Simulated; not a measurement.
**HF/STO-3G run of C3H4F2 (SMILES F/C=C\CF)**

Aim: the vertical singlet–triplet gap of C3H4F2 at HF/STO-3G, from 2 runs. 

The results are computed with an electronic-structure code.

47 further runs of the same task are left out: 47 set aside as unsound or not needed.

**1. The structure to begin with**

C3H4F2: 9 atoms, total charge 0, spin state singlet. As SMILES, `F/C=C\CF`. The coordinates come from a PBE0-D4/def2-TZVP relaxation. This is one conformer, not always the lowest.

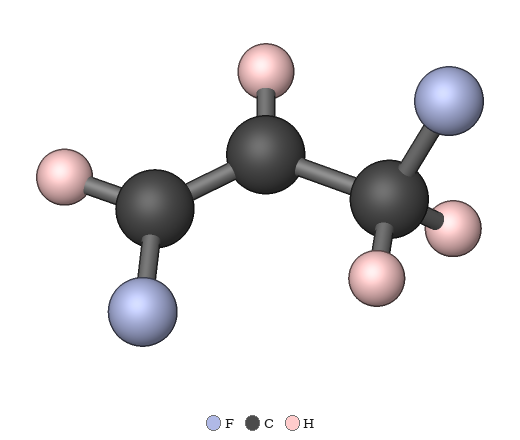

Viewed from a chosen angle; fluorine light blue, carbon dark grey, hydrogen pink.

**2. A single-point energy at HF/STO-3G**

Contents of input.yaml:

```yaml
crystal:
  periodic: [false, false, false]
  atoms:
    - symbol: F
      position_ang: [-1.771300, 0.696200, -0.764200]
    - symbol: C
      position_ang: [-0.756800, -0.083800, -1.148800]
    - symbol: C
      position_ang: [0.269900, -0.355400, -0.364300]
    - symbol: C
      position_ang: [0.439500, 0.155200, 1.019400]
    - symbol: F
      position_ang: [1.656600, 0.811400, 1.133700]
    - symbol: H
      position_ang: [-0.888900, -0.458700, -2.156900]
    - symbol: H
      position_ang: [1.042400, -1.001300, -0.765600]
    - symbol: H
      position_ang: [0.449800, -0.666700, 1.742700]
    - symbol: H
      position_ang: [-0.352600, 0.856800, 1.286900]
basis:
  gaussian: {orbitals: STO-3G}
hamiltonian: {xc: hf}
accuracy: high
output: {orbitals: {seedname: orbitals}}
```

Run with:

```console
$ dft run input.yaml --threads 1 --pin off --max-ram 3480MiB --events-out events.jsonl --progress --plain --runs-dir runs
```

Standard output:

```text
Warning: RAYON_NUM_THREADS=1 ignored (pool sized by the plan → 1); use --threads N
Functional definition: HF
  name "HF"
  exchange = exact_x
  correlation = 0
586 factors; integrals over basis functions are off by at most 3.5e-8 eV
mean field evaluation 1: about -8447.3869 eV, gradient 2.8e1 eV
mean field evaluation 2: about -8447.6274 eV, gradient 2.8e1 eV
mean field evaluation 4: about -8450.7865 eV, gradient 2.0e0 eV
mean field evaluation 8: about -8450.8053 eV, gradient 3.2e-4 eV
mean field -8450.80527111 eV, -310.5613655518 hartree, gradient 2.2e-8 eV, S^2 0.000000; 0 other end points of the search recorded, 0 dependent functions left out
reference -8450.80527111 eV, -310.5613655518 hartree; 20, 20 occupied and 9, 9 virtual orbitals, 586 factors
Total energy: -8450.80527111 eV, -310.5613655518 hartree
```

It took 0.24 s on 1 thread of Arm Neoverse V2, shared host.

**3. The triplet, same level**

Contents of input.yaml:

```yaml
crystal:
  periodic: [false, false, false]
  atoms:
    - {symbol: F, position_ang: [-1.771300, 0.696200, -0.764200]}
    - {symbol: C, position_ang: [-0.756800, -0.083800, -1.148800]}
    - {symbol: C, position_ang: [0.269900, -0.355400, -0.364300]}
    - {symbol: C, position_ang: [0.439500, 0.155200, 1.019400]}
    - {symbol: F, position_ang: [1.656600, 0.811400, 1.133700]}
    - {symbol: H, position_ang: [-0.888900, -0.458700, -2.156900]}
    - {symbol: H, position_ang: [1.042400, -1.001300, -0.765600]}
    - {symbol: H, position_ang: [0.449800, -0.666700, 1.742700]}
    - {symbol: H, position_ang: [-0.352600, 0.856800, 1.286900]}
basis:
  gaussian:
    orbitals: STO-3G
magnetization:
  spin_polarized: true
  initial_magnetization: 2
hamiltonian:
  xc: hf
accuracy: high
output: {orbitals: {seedname: orbitals}}
```

Run with:

```console
$ dft run input.yaml --threads 1 --pin off --max-ram 3480MiB --events-out events.jsonl --progress --plain --runs-dir runs
```

Standard output:

```text
Warning: RAYON_NUM_THREADS=1 ignored (pool sized by the plan → 1); use --threads N
[... 4 set-up lines as earlier in the session ...]
586 factors; integrals over basis functions are off by at most 3.5e-8 eV
mean field evaluation 1: about -8443.3456 eV, gradient 1.9e1 eV
mean field evaluation 2: about -8443.6267 eV, gradient 1.9e1 eV
mean field evaluation 4: about -8447.0485 eV, gradient 2.2e0 eV
mean field evaluation 8: about -8447.1431 eV, gradient 1.7e-4 eV
mean field -8447.13907436 eV, -310.4266353062 hartree, gradient 1.3e-8 eV, S^2 2.021493; 0 other end points of the search recorded, 0 dependent functions left out
reference -8447.13907436 eV, -310.4266353062 hartree; 21, 19 occupied and 8, 10 virtual orbitals, 586 factors
Total energy: -8447.13907436 eV, -310.4266353062 hartree
```

Wall time 0.32 s (1 thread of Arm Neoverse V2, shared host).

**4. Results**

At HF/STO-3G:

| quantity | value |
| --- | --- |
| singlet: total energy | -310.56137 Eh |
| singlet: HOMO energy | -8.35 eV |
| singlet: LUMO energy | 8.12 eV |
| singlet: HOMO–LUMO gap | 16.47 eV |
| triplet: total energy | -310.42664 Eh |
| triplet: HOMO energy (highest over α and β) | -4.98 eV |
| triplet: LUMO energy (lowest over α and β) | 4.43 eV |
| triplet: ⟨S²⟩ | 2.021 |
| vertical energy of the triplet above the singlet | 3.666 eV |

In words: At this shape the triplet lies 3.67 eV (354 kJ/mol) above the singlet. In a minimal basis such a difference can be off by several eV, whatever the method.
